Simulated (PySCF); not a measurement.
# C4H7F: core binding energies at several levels of theory, part 2 of 3

PySCF 2.14.0. Atoms count from 0.

## 6. Core holes by ΔSCF: PBE, X2C

The job: settings as JSON, then the geometry in Å.

```
{"job": {"kind": "xps", "xc": "PBE"}, "charge": 0, "multiplicity": 1}
C      1.943539     0.175709     0.403772
C      0.564974    -0.380764     0.288365
C     -0.498167     0.290808    -0.157542
C     -1.893315    -0.196133    -0.301653
F     -0.367178     1.573030    -0.544979
H      1.968404     1.236575     0.121070
H      2.326019     0.084013     1.433670
H      2.650229    -0.368048    -0.245472
H      0.393887    -1.418897     0.586619
H     -2.582573     0.431817     0.285721
H     -1.983942    -1.235673     0.037455
H     -2.216413    -0.135759    -1.353649
```

With the program's defaults for keys left out, this is: delta-SCF UKS PBE, pcX-2 on the ionised atom, pcseg-1 elsewhere, spin-free X2C.

What it wrote:

```text
ground state, core basis on atom 0 (C), 136 functions
  cycle   1  E = -256.18655654  |g| = 5.73e-01
  cycle   2  E = -256.05455249  |g| = 9.27e-01
  cycle   3  E = -256.25359095  |g| = 2.11e-01
  cycle   4  E = -256.26557592  |g| = 5.03e-02
  cycle   5  E = -256.26606027  |g| = 2.21e-02
  cycle   6  E = -256.26615155  |g| = 5.24e-03
  cycle   7  E = -256.26615662  |g| = 1.01e-03
  cycle   8  E = -256.26615631  |g| = 2.59e-04
  E(ground) = -256.26590415 Eh
hole in C 1s of atom 0
  cycle   1  E = -245.06278746  |g| = 1.52e+00
  cycle   2  E = -244.18396059  |g| = 1.97e+00
  cycle   3  E = -245.51040416  |g| = 4.55e-01
  cycle   4  E = -245.51676310  |g| = 4.23e-01
  cycle   5  E = -245.60948000  |g| = 5.46e-02
  cycle   6  E = -245.61038571  |g| = 3.23e-02
  cycle   7  E = -245.61080436  |g| = 7.62e-03
  cycle   8  E = -245.61082375  |g| = 2.47e-03
  cycle   9  E = -245.61082676  |g| = 3.06e-04
  E(ion) = -245.61059259 Eh   <S^2> = 0.7601   hole on atom = 1.000   binding energy = 289.946 eV
ground state, core basis on atom 1 (C), 136 functions
  cycle   1  E = -256.26825279  |g| = 7.29e-02
  cycle   2  E = -256.26810540  |g| = 2.85e-02
  cycle   3  E = -256.26762884  |g| = 5.11e-02
  cycle   4  E = -256.26829129  |g| = 8.59e-03
  cycle   5  E = -256.26830886  |g| = 4.62e-04
  E(ground) = -256.26802147 Eh
hole in C 1s of atom 1
  cycle   1  E = -245.06600813  |g| = 1.53e+00
  cycle   2  E = -243.89185226  |g| = 2.17e+00
  cycle   3  E = -245.51786197  |g| = 5.34e-01
  cycle   4  E = -245.56324754  |g| = 4.42e-01
  cycle   5  E = -245.62831501  |g| = 1.00e-01
  cycle   6  E = -245.63176706  |g| = 3.93e-02
  cycle   7  E = -245.63253592  |g| = 8.91e-03
  cycle   8  E = -245.63257204  |g| = 3.73e-03
  cycle   9  E = -245.63257970  |g| = 7.28e-04
  cycle  10  E = -245.63258010  |g| = 3.35e-04
  E(ion) = -245.63227979 Eh   <S^2> = 0.7674   hole on atom = 1.000   binding energy = 289.413 eV
ground state, core basis on atom 2 (C), 136 functions
  cycle   1  E = -256.27227381  |g| = 7.95e-02
  cycle   2  E = -256.27106182  |g| = 7.91e-02
  cycle   3  E = -256.27166200  |g| = 5.84e-02
  cycle   4  E = -256.27247506  |g| = 1.80e-02
  cycle   5  E = -256.27254358  |g| = 1.08e-03
  cycle   6  E = -256.27254325  |g| = 3.61e-04
  E(ground) = -256.27220369 Eh
hole in C 1s of atom 2
  cycle   1  E = -244.99422635  |g| = 1.53e+00
  cycle   2  E = -243.23065426  |g| = 2.49e+00
  cycle   3  E = -245.44744668  |g| = 4.78e-01
  cycle   4  E = -245.49287462  |g| = 3.44e-01
  cycle   5  E = -245.54875233  |g| = 1.32e-01
  cycle   6  E = -245.55594875  |g| = 4.66e-02
  cycle   7  E = -245.55681543  |g| = 6.59e-03
  cycle   8  E = -245.55683100  |g| = 4.14e-03
  cycle   9  E = -245.55684115  |g| = 9.89e-04
  cycle  10  E = -245.55684231  |g| = 5.76e-04
  cycle  11  E = -245.55684292  |g| = 2.55e-04
  E(ion) = -245.55651397 Eh   <S^2> = 0.7734   hole on atom = 1.000   binding energy = 291.589 eV
ground state, core basis on atom 3 (C), 136 functions
  cycle   1  E = -256.26640441  |g| = 7.38e-02
  cycle   2  E = -256.26627557  |g| = 3.18e-02
  cycle   3  E = -256.26619463  |g| = 3.76e-02
  cycle   4  E = -256.26648048  |g| = 7.23e-03
  cycle   5  E = -256.26649320  |g| = 1.46e-03
  cycle   6  E = -256.26649365  |g| = 4.77e-04
  E(ground) = -256.26616000 Eh
hole in C 1s of atom 3
  cycle   1  E = -245.05169298  |g| = 1.52e+00
  cycle   2  E = -244.12744773  |g| = 2.00e+00
  cycle   3  E = -245.48417063  |g| = 4.91e-01
  cycle   4  E = -245.49887027  |g| = 4.39e-01
  cycle   5  E = -245.59480209  |g| = 8.73e-02
  cycle   6  E = -245.59735992  |g| = 4.75e-02
  cycle   7  E = -245.59817623  |g| = 9.45e-03
  cycle   8  E = -245.59821529  |g| = 2.19e-03
  cycle   9  E = -245.59821787  |g| = 2.89e-04
  E(ion) = -245.59785840 Eh   <S^2> = 0.7600   hole on atom = 1.000   binding energy = 290.299 eV
ground state, core basis on atom 4 (F), 136 functions
  cycle   1  E = -256.31702486  |g| = 1.36e-01
  cycle   2  E = -256.31646309  |g| = 6.88e-02
  cycle   3  E = -256.31564417  |g| = 9.68e-02
  cycle   4  E = -256.31715496  |g| = 1.39e-02
  cycle   5  E = -256.31720709  |g| = 2.08e-03
  cycle   6  E = -256.31720799  |g| = 5.97e-04
  cycle   7  E = -256.31720700  |g| = 6.81e-05
  E(ground) = -256.31687146 Eh
hole in F 1s of atom 4
  cycle   1  E = -229.99364625  |g| = 2.62e+00
  cycle   2  E = -229.35108737  |g| = 2.54e+00
  cycle   3  E = -230.54515181  |g| = 8.20e-01
  cycle   4  E = -230.64396865  |g| = 6.96e-01
  cycle   5  E = -230.90212994  |g| = 6.78e-02
  cycle   6  E = -230.90288180  |g| = 5.03e-02
  cycle   7  E = -230.90417264  |g| = 5.41e-03
  cycle   8  E = -230.90418518  |g| = 1.26e-03
  cycle   9  E = -230.90418538  |g| = 4.05e-04
  E(ion) = -230.90397855 Eh   <S^2> = 0.7543   hole on atom = 1.000   binding energy = 691.520 eV
```

Run time: 15 s. Hardware: 1 thread of Arm Neoverse V1, shared host; peak memory 0.5 GiB.

The holes in one table. −ε is the ground-state orbital energy:

| hole | stands for | environment | ΔSCF (eV) | −ε (eV) | ⟨S²⟩ |
| --- | --- | --- | --- | --- | --- |
| C1s on C0 | C0 | allylic methyl carbon | 289.95 | 269.0 | 0.760 |
| C1s on C1 | C1 | alkene CH | 289.41 | 268.9 | 0.767 |
| C1s on C2 | C2 | fully substituted alkene carbon | 291.59 | 271.0 | 0.773 |
| C1s on C3 | C3 | allylic methyl carbon | 290.30 | 269.3 | 0.760 |
| F1s on F4 | F4 | vinylic fluorine | 691.52 | 660.7 | 0.754 |

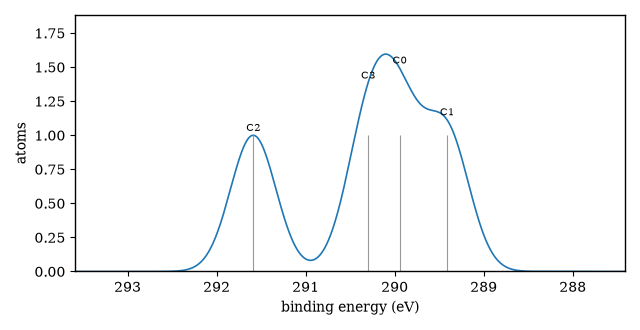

The C1s photoelectron lines, weighted by the number of atoms. Lines are broadened to a width of 0.60 eV (Gaussian).

## 7. X-ray photoelectron lines: HF, X2C

Same as in step 6 but for these lines:

```diff
@@ -1,2 +1,2 @@
-{"job": {"kind": "xps", "xc": "PBE"}, "charge": 0, "multiplicity": 1}
+{"job": {"kind": "xps", "xc": "HF"}, "charge": 0, "multiplicity": 1}
 C      1.943539     0.175709     0.403772
```

Level: delta-SCF UKS HF, pcX-2 on the ionised atom, pcseg-1 elsewhere, spin-free X2C.

What it wrote:

```text
ground state, core basis on atom 0 (C), 136 functions
  cycle   1  E = -254.98039013  |g| = 5.27e-01
  cycle   2  E = -255.04319201  |g| = 2.70e-01
  cycle   3  E = -255.05708563  |g| = 6.57e-02
  cycle   4  E = -255.05840788  |g| = 1.19e-02
  cycle   5  E = -255.05845887  |g| = 3.51e-03
  cycle   6  E = -255.05846599  |g| = 1.10e-03
  cycle   7  E = -255.05846694  |g| = 4.15e-04
  E(ground) = -255.05846694 Eh
hole in C 1s of atom 0
  cycle   1  E = -243.82892331  |g| = 1.49e+00
  cycle   2  E = -244.19400045  |g| = 7.32e-01
  cycle   3  E = -244.36909412  |g| = 1.03e-01
  cycle   4  E = -244.37369566  |g| = 2.66e-02
  cycle   5  E = -244.37424878  |g| = 1.56e-02
  cycle   6  E = -244.37470089  |g| = 8.38e-03
  cycle   7  E = -244.37487976  |g| = 3.14e-03
  cycle   8  E = -244.37490342  |g| = 1.81e-03
  cycle   9  E = -244.37491442  |g| = 1.47e-03
  cycle  10  E = -244.37492380  |g| = 1.35e-03
  cycle  11  E = -244.37493862  |g| = 1.18e-03
  cycle  12  E = -244.37496782  |g| = 7.05e-04
  cycle  13  E = -244.37498098  |g| = 2.01e-04
  E(ion) = -244.37498098 Eh   <S^2> = 0.7939   hole on atom = 1.000   binding energy = 290.712 eV
ground state, core basis on atom 1 (C), 136 functions
  cycle   1  E = -255.06259776  |g| = 2.78e-02
  cycle   2  E = -255.06268585  |g| = 4.12e-03
  cycle   3  E = -255.06269090  |g| = 1.72e-03
  cycle   4  E = -255.06269169  |g| = 3.80e-04
  E(ground) = -255.06269169 Eh
hole in C 1s of atom 1
  cycle   1  E = -243.82881872  |g| = 1.50e+00
  cycle   2  E = -244.14454595  |g| = 8.68e-01
  cycle   3  E = -244.39137976  |g| = 1.28e-01
  cycle   4  E = -244.39930433  |g| = 3.78e-02
  cycle   5  E = -244.40045310  |g| = 2.10e-02
  cycle   6  E = -244.40156730  |g| = 1.37e-02
  cycle   7  E = -244.40218974  |g| = 1.02e-02
  cycle   8  E = -244.40269725  |g| = 7.34e-03
  cycle   9  E = -244.40305480  |g| = 3.01e-03
  cycle  10  E = -244.40311397  |g| = 1.16e-03
  cycle  11  E = -244.40311862  |g| = 4.16e-04
  E(ion) = -244.40311862 Eh   <S^2> = 0.8782   hole on atom = 1.000   binding energy = 290.062 eV
ground state, core basis on atom 2 (C), 136 functions
  cycle   1  E = -255.06799679  |g| = 3.58e-02
  cycle   2  E = -255.06818241  |g| = 1.10e-02
  cycle   3  E = -255.06820664  |g| = 4.94e-03
  cycle   4  E = -255.06821260  |g| = 5.39e-04
  cycle   5  E = -255.06821281  |g| = 1.37e-04
  E(ground) = -255.06821281 Eh
hole in C 1s of atom 2
  cycle   1  E = -243.74729417  |g| = 1.49e+00
  cycle   2  E = -244.02364001  |g| = 9.48e-01
  cycle   3  E = -244.30751742  |g| = 1.52e-01
  cycle   4  E = -244.31843350  |g| = 4.73e-02
  cycle   5  E = -244.32017287  |g| = 2.61e-02
  cycle   6  E = -244.32172264  |g| = 1.87e-02
  cycle   7  E = -244.32292183  |g| = 1.50e-02
  cycle   8  E = -244.32428510  |g| = 1.18e-02
  cycle   9  E = -244.32536496  |g| = 5.17e-03
  cycle  10  E = -244.32556489  |g| = 1.96e-03
  cycle  11  E = -244.32557563  |g| = 9.13e-04
  cycle  12  E = -244.32557825  |g| = 4.83e-04
  E(ion) = -244.32557825 Eh   <S^2> = 0.9941   hole on atom = 1.000   binding energy = 292.322 eV
ground state, core basis on atom 3 (C), 136 functions
  cycle   1  E = -255.05890788  |g| = 2.63e-02
  cycle   2  E = -255.05899784  |g| = 5.69e-03
  cycle   3  E = -255.05900768  |g| = 2.66e-03
  cycle   4  E = -255.05900962  |g| = 6.27e-04
  cycle   5  E = -255.05900987  |g| = 2.97e-04
  E(ground) = -255.05900987 Eh
hole in C 1s of atom 3
  cycle   1  E = -243.81488355  |g| = 1.49e+00
  cycle   2  E = -244.18330485  |g| = 7.24e-01
  cycle   3  E = -244.35321906  |g| = 1.05e-01
  cycle   4  E = -244.35788569  |g| = 3.01e-02
  cycle   5  E = -244.35847588  |g| = 1.59e-02
  cycle   6  E = -244.35894414  |g| = 8.47e-03
  cycle   7  E = -244.35912201  |g| = 3.56e-03
  cycle   8  E = -244.35915496  |g| = 2.24e-03
  cycle   9  E = -244.35917358  |g| = 1.97e-03
  cycle  10  E = -244.35918729  |g| = 1.92e-03
  cycle  11  E = -244.35921243  |g| = 1.85e-03
  cycle  12  E = -244.35932171  |g| = 1.50e-03
  cycle  13  E = -244.35944433  |g| = 1.33e-03
  cycle  14  E = -244.35944457  |g| = 4.05e-04
  E(ion) = -244.35944457 Eh   <S^2> = 0.8229   hole on atom = 1.000   binding energy = 291.150 eV
ground state, core basis on atom 4 (F), 136 functions
  cycle   1  E = -255.11434697  |g| = 4.10e-02
  cycle   2  E = -255.11447611  |g| = 7.53e-03
  cycle   3  E = -255.11448467  |g| = 3.88e-03
  cycle   4  E = -255.11448688  |g| = 5.24e-04
  cycle   5  E = -255.11448697  |g| = 1.87e-04
  E(ground) = -255.11448697 Eh
hole in F 1s of atom 4
  cycle   1  E = -228.79342673  |g| = 2.56e+00
  cycle   2  E = -229.45912952  |g| = 1.17e+00
  cycle   3  E = -229.68956770  |g| = 8.84e-02
  cycle   4  E = -229.69201828  |g| = 2.59e-02
  cycle   5  E = -229.69236522  |g| = 1.12e-02
  cycle   6  E = -229.69249137  |g| = 4.32e-03
  cycle   7  E = -229.69250812  |g| = 1.38e-03
  cycle   8  E = -229.69251172  |g| = 9.40e-04
  cycle   9  E = -229.69251486  |g| = 8.51e-04
  cycle  10  E = -229.69251900  |g| = 8.09e-04
  cycle  11  E = -229.69252851  |g| = 7.18e-04
  cycle  12  E = -229.69255179  |g| = 3.95e-04
  cycle  13  E = -229.69255835  |g| = 1.66e-04
  E(ion) = -229.69255835 Eh   <S^2> = 0.7693   hole on atom = 1.000   binding energy = 691.766 eV
```

Wall time 15 s (1 thread of Arm Neoverse V1, shared host); peak memory 0.53 GiB.

The holes in one table. −ε is the ground-state orbital energy:

| hole | stands for | environment | ΔSCF (eV) | −ε (eV) | ⟨S²⟩ |
| --- | --- | --- | --- | --- | --- |
| C1s on C0 | C0 | allylic methyl carbon | 290.71 | 305.6 | 0.794 |
| C1s on C1 | C1 | alkene CH | 290.06 (doubtful) | 305.7 | 0.878 |
| C1s on C2 | C2 | fully substituted alkene carbon | 292.32 (doubtful) | 308.1 | 0.994 |
| C1s on C3 | C3 | allylic methyl carbon | 291.15 | 306.0 | 0.823 |
| F1s on F4 | F4 | vinylic fluorine | 691.77 | 716.2 | 0.769 |

Doubtful: the ion did not converge, its hole moved, or its ⟨S²⟩ is well above 0.75.

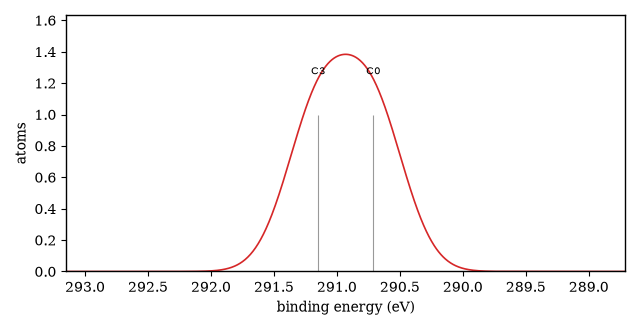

The C1s photoelectron lines, weighted by the number of atoms. Only 2 of the 4 C atoms are covered by sound results. Lines are broadened to a width of 0.60 eV (Gaussian).

## 8. Core-electron binding energies: SCAN, X2C

Same as in step 7 but for these lines:

```diff
@@ -1,2 +1,2 @@
-{"job": {"kind": "xps", "xc": "HF"}, "charge": 0, "multiplicity": 1}
+{"job": {"kind": "xps", "basis": "pcX-1"}, "charge": 0, "multiplicity": 1}
 C      1.943539     0.175709     0.403772
```

Level: delta-SCF UKS SCAN, pcX-1 on the ionised atom, pcseg-1 elsewhere, spin-free X2C.

What it wrote:

```text
ground state, core basis on atom 0 (C), 115 functions
  cycle   1  E = -256.38257959  |g| = 5.43e-01
  cycle   2  E = -256.32078161  |g| = 7.51e-01
  cycle   3  E = -256.44438624  |g| = 1.45e-01
  cycle   4  E = -256.44967896  |g| = 4.27e-02
  cycle   5  E = -256.45007342  |g| = 2.14e-02
  cycle   6  E = -256.45016240  |g| = 4.90e-03
  cycle   7  E = -256.45016761  |g| = 9.28e-04
  cycle   8  E = -256.45016724  |g| = 4.95e-04
  E(ground) = -256.45378021 Eh
hole in C 1s of atom 0
  cycle   1  E = -245.21317086  |g| = 1.50e+00
  cycle   2  E = -244.67425075  |g| = 1.70e+00
  cycle   3  E = -245.69073712  |g| = 4.00e-01
  cycle   4  E = -245.71401799  |g| = 3.09e-01
  cycle   5  E = -245.76346489  |g| = 4.58e-02
  cycle   6  E = -245.76415050  |g| = 2.49e-02
  cycle   7  E = -245.76440762  |g| = 6.74e-03
  cycle   8  E = -245.76442731  |g| = 2.86e-03
  cycle   9  E = -245.76443470  |g| = 1.06e-03
  cycle  10  E = -245.76443858  |g| = 5.67e-04
  cycle  11  E = -245.76443821  |g| = 3.20e-04
  E(ion) = -245.76734275 Eh   <S^2> = 0.7676   hole on atom = 1.000   binding energy = 290.793 eV
ground state, core basis on atom 1 (C), 115 functions
  cycle   1  E = -256.45109883  |g| = 4.69e-02
  cycle   2  E = -256.45046522  |g| = 6.77e-02
  cycle   3  E = -256.45153350  |g| = 1.62e-02
  cycle   4  E = -256.45159625  |g| = 4.71e-03
  cycle   5  E = -256.45160384  |g| = 4.66e-04
  E(ground) = -256.45575507 Eh
hole in C 1s of atom 1
  cycle   1  E = -245.21474073  |g| = 1.51e+00
  cycle   2  E = -244.41788688  |g| = 1.90e+00
  cycle   3  E = -245.67738879  |g| = 5.14e-01
  cycle   4  E = -245.74370323  |g| = 3.41e-01
  cycle   5  E = -245.78205173  |g| = 8.56e-02
  cycle   6  E = -245.78451149  |g| = 3.29e-02
  cycle   7  E = -245.78508591  |g| = 8.00e-03
  cycle   8  E = -245.78514503  |g| = 4.82e-03
  cycle   9  E = -245.78517381  |g| = 2.19e-03
  cycle  10  E = -245.78518669  |g| = 9.70e-04
  cycle  11  E = -245.78518751  |g| = 3.77e-04
  E(ion) = -245.78891919 Eh   <S^2> = 0.7884   hole on atom = 1.000   binding energy = 290.259 eV
ground state, core basis on atom 2 (C), 115 functions
  cycle   1  E = -256.45029950  |g| = 4.90e-02
  cycle   2  E = -256.44830709  |g| = 9.84e-02
  cycle   3  E = -256.45080869  |g| = 9.94e-03
  cycle   4  E = -256.45082726  |g| = 5.89e-03
  cycle   5  E = -256.45083273  |g| = 1.35e-03
  cycle   6  E = -256.45083227  |g| = 2.78e-04
  E(ground) = -256.45482290 Eh
hole in C 1s of atom 2
  cycle   1  E = -245.13232013  |g| = 1.51e+00
  cycle   2  E = -243.95909391  |g| = 2.15e+00
  cycle   3  E = -245.60209413  |g| = 4.74e-01
  cycle   4  E = -245.67344160  |g| = 2.39e-01
  cycle   5  E = -245.69812488  |g| = 6.44e-02
  cycle   6  E = -245.70012815  |g| = 2.59e-02
  cycle   7  E = -245.70046807  |g| = 1.02e-02
  cycle   8  E = -245.70056420  |g| = 5.94e-03
  cycle   9  E = -245.70061855  |g| = 3.89e-03
  cycle  10  E = -245.70065800  |g| = 2.32e-03
  cycle  11  E = -245.70066817  |g| = 8.97e-04
  cycle  12  E = -245.70067004  |g| = 4.33e-04
  E(ion) = -245.70474157 Eh   <S^2> = 0.8089   hole on atom = 1.000   binding energy = 292.525 eV
ground state, core basis on atom 3 (C), 115 functions
  cycle   1  E = -256.45003573  |g| = 4.17e-02
  cycle   2  E = -256.44959331  |g| = 5.82e-02
  cycle   3  E = -256.45036655  |g| = 1.21e-02
  cycle   4  E = -256.45039763  |g| = 5.96e-03
  cycle   5  E = -256.45040705  |g| = 1.43e-03
  cycle   6  E = -256.45040683  |g| = 2.41e-04
  E(ground) = -256.45414670 Eh
hole in C 1s of atom 3
  cycle   1  E = -245.19986422  |g| = 1.50e+00
  cycle   2  E = -244.63133569  |g| = 1.72e+00
  cycle   3  E = -245.66447705  |g| = 4.32e-01
  cycle   4  E = -245.69417014  |g| = 3.27e-01
  cycle   5  E = -245.74766715  |g| = 6.13e-02
  cycle   6  E = -245.74888614  |g| = 3.84e-02
  cycle   7  E = -245.74941343  |g| = 7.50e-03
  cycle   8  E = -245.74944302  |g| = 3.49e-03
  cycle   9  E = -245.74945657  |g| = 1.38e-03
  cycle  10  E = -245.74946285  |g| = 1.07e-03
  cycle  11  E = -245.74946988  |g| = 9.00e-04
  cycle  12  E = -245.74947559  |g| = 7.20e-04
  cycle  13  E = -245.74948171  |g| = 2.74e-04
  E(ion) = -245.75266926 Eh   <S^2> = 0.7702   hole on atom = 1.000   binding energy = 291.202 eV
ground state, core basis on atom 4 (F), 115 functions
  cycle   1  E = -256.44740327  |g| = 4.42e-02
  cycle   2  E = -256.44720621  |g| = 4.17e-02
  cycle   3  E = -256.44760614  |g| = 1.53e-02
  cycle   4  E = -256.44764529  |g| = 9.94e-03
  cycle   5  E = -256.44767378  |g| = 8.76e-04
  cycle   6  E = -256.44767172  |g| = 2.74e-04
  E(ground) = -256.45355300 Eh
hole in F 1s of atom 4
  cycle   1  E = -230.10000988  |g| = 2.57e+00
  cycle   2  E = -229.81247500  |g| = 2.21e+00
  cycle   3  E = -230.75467498  |g| = 6.55e-01
  cycle   4  E = -230.82927239  |g| = 5.30e-01
  cycle   5  E = -230.98064419  |g| = 5.20e-02
  cycle   6  E = -230.98152415  |g| = 2.84e-02
  cycle   7  E = -230.98194994  |g| = 5.39e-03
  cycle   8  E = -230.98196462  |g| = 1.74e-03
  cycle   9  E = -230.98196887  |g| = 9.13e-04
  cycle  10  E = -230.98196984  |g| = 7.10e-04
  cycle  11  E = -230.98197321  |g| = 5.50e-04
  cycle  12  E = -230.98197657  |g| = 2.47e-04
  E(ion) = -230.99354196 Eh   <S^2> = 0.7578   hole on atom = 1.000   binding energy = 692.802 eV
```

It took 21 s on 1 thread of Arm Neoverse V1, shared host; peak memory 0.46 GiB.

The holes in one table. −ε is the ground-state orbital energy:

| hole | stands for | environment | ΔSCF (eV) | −ε (eV) | ⟨S²⟩ |
| --- | --- | --- | --- | --- | --- |
| C1s on C0 | C0 | allylic methyl carbon | 290.79 | 273.4 | 0.768 |
| C1s on C1 | C1 | alkene CH | 290.26 | 273.4 | 0.788 |
| C1s on C2 | C2 | fully substituted alkene carbon | 292.52 | 275.6 | 0.809 |
| C1s on C3 | C3 | allylic methyl carbon | 291.20 | 273.8 | 0.770 |
| F1s on F4 | F4 | vinylic fluorine | 692.80 | 666.4 | 0.758 |

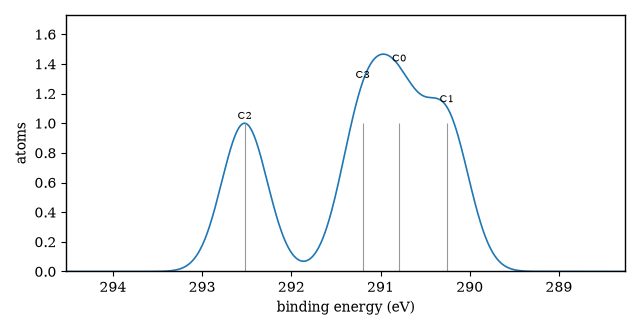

The C1s photoelectron lines, weighted by the number of atoms. Lines are broadened to a width of 0.60 eV (Gaussian).

(Part 2 of 3 ends here.)
